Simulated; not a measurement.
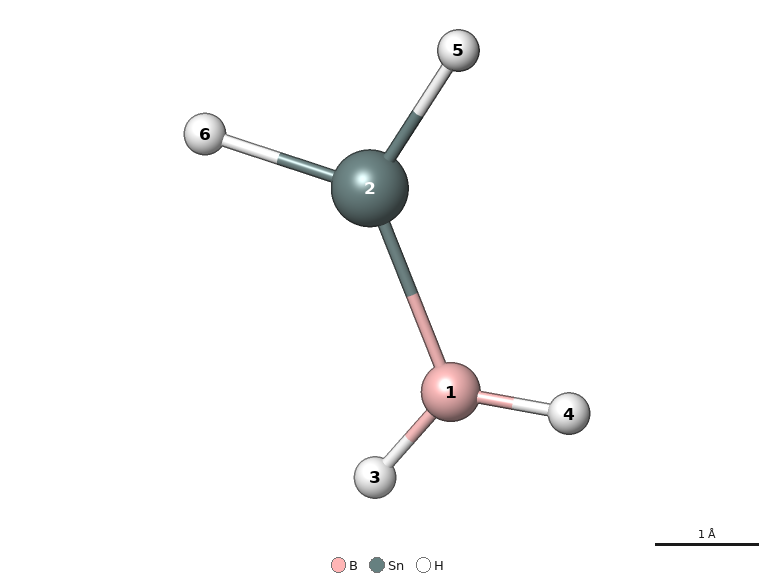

Numbered structure. The species is neutral and a spin doublet. The geometry was computed by an optimisation with PBE-D4/def2-SVP. No frequency run is at hand to confirm it as a minimum.

List the bonds and their lengths.

```csv
bond,length (Å)
B1–Sn2,2.174
B1–H3,1.211
B1–H4,1.211
Sn2–H5,1.732
Sn2–H6,1.732
```

Cost: a run of the calculation behind this (6 atoms in its input) took 9.5 s (wall time) on 2 threads of Intel Xeon Platinum 8175M. The host was shared, and the program was a development build.
